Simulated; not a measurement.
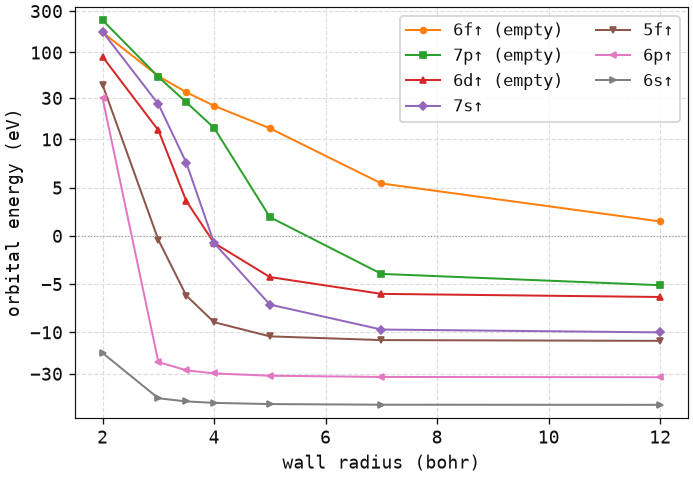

The fermium ion Fm⁺ in the configuration [Rn] 5f12 7s1 (high spin). It is put inside a hard spherical wall of varying radius. All numbers are computed, not measured: scalar-relativistic Kohn-Sham, r2SCAN, spin-polarised, spherical densities, finite nucleus (the in-house radial solver). The plot shows the outer orbital energies (spin up), on a scale that is linear within ±10 eV and logarithmic beyond.

> Describe the level shifts under confinement.

The levels rise as the wall closes in: 7s↑ goes from −10.0 eV at 12 bohr to 173.1 eV at 2 bohr and passes zero between 4 and 3.5 bohr. On compression 6f↑ drops below 7p↑ between 3 and 2 bohr, 6f↑ drops below 7s↑ between 3 and 2 bohr and 6d↑ drops below 7s↑ between 4 and 3.5 bohr; in each crossing pair the level of higher l rises less. The fastest to rise is 7p↑ (by 240.7 eV), the slowest 6s↑ (by 51.2 eV): the wall presses hardest on the most extended orbitals.

Timing: 7 timed runs behind this took 0.26 to 0.33 s of wall time each (median 0.3 s), on one thread (processor not recorded).
